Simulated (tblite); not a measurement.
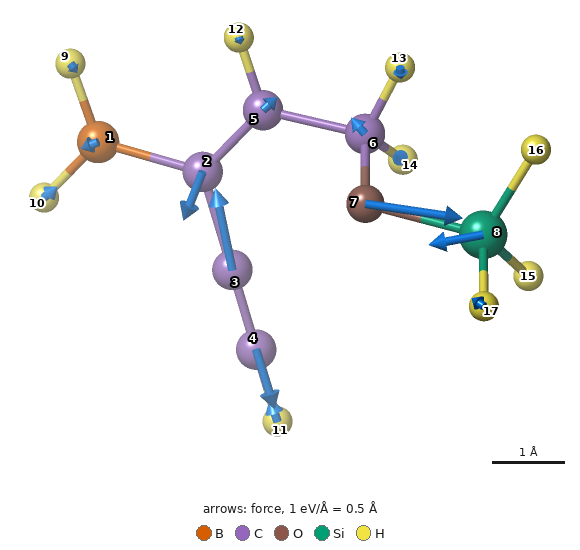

Starting geometry of C$_{5}$H$_{9}$BOSi with the computed forces as blue arrows. A ball-and-stick model, seen at a tilt.

Level of theory: tblite 0.8.0, GFN2-xTB geometry optimisation, gas phase. 

Is this structure relaxed? If not, where do the atoms go?

It isn't relaxed: the largest force vector, on O7, is 2.76 eV/Å. The final displacements have little in common with the starting forces (cosine between the two patterns 0.14). H15 moves most after the best rigid fit: 3.71 Å. Largest moves by element: H 3.71 Å, O 1.57 Å, C 1.19 Å, Si 0.99 Å, B 0.66 Å. Some distances before and after: O7–Si8 1.735 → 1.622 Å, C2–C3 1.458 → 1.420 Å, B1–H10 1.193 → 1.168 Å, C4–H11 1.069 → 1.049 Å. Among the angles between lasting bonds that change: C6–O7–Si8 109.2° → 129.2°, O7–Si8–H17 109.4° → 98.6°, H16–Si8–H17 109.2° → 114.0°. Among other motions, groups turn about C6–O7 by about 110°, C5–C6 by about 90°. The energy falls by 0.529 eV in 275 geometry steps. Cost: 3.4 s on 1 thread of Arm Neoverse N1 (shared host).
